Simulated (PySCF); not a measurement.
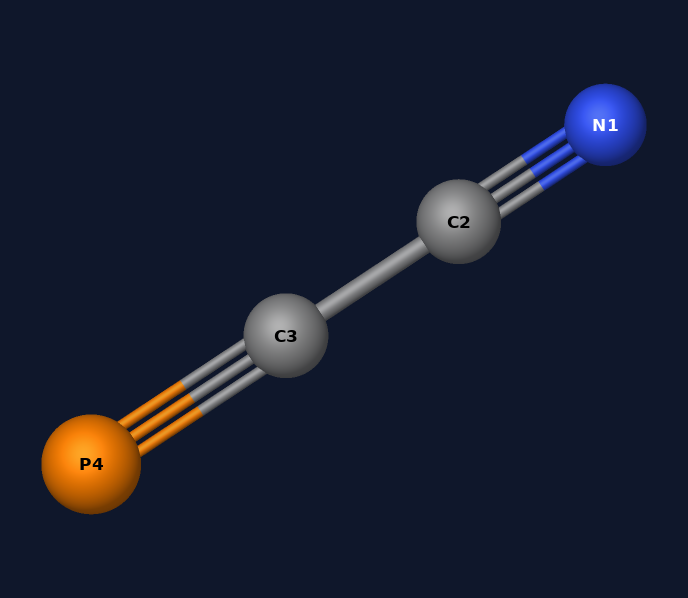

The computed structure is the end point of a PBE0-D3(BJ)/def2-SVP optimisation. No frequency run is at hand to confirm it as a minimum. Properties computed with B3LYP/pcJ-1 indirect spin-spin coupling, non-relativistic, gas phase (PySCF 2.14.0). Isotopes: 13C, 15N, 31P.

Give the spin–spin coupling constants of these pairs, with the number of bonds between them: N1/C2, C2/C3, C3/P4, N1/C3, C2/P4, N1/P4.

```tsv
pair	bonds apart	J (Hz)
N1, C2	1	−21.4
C2, C3	1	136.4
C3, P4	1	104.9
N1, C3	2	10.2
C2, P4	2	−40.4
N1, P4	3	−72.2
```

The B3LYP/pcJ-1 indirect spin-spin coupling run behind this (4 atoms in its input) needed 4.1 s (wall time) on one thread of Arm Neoverse V1, with a peak memory of 0.39 GiB. The host was shared with other jobs.
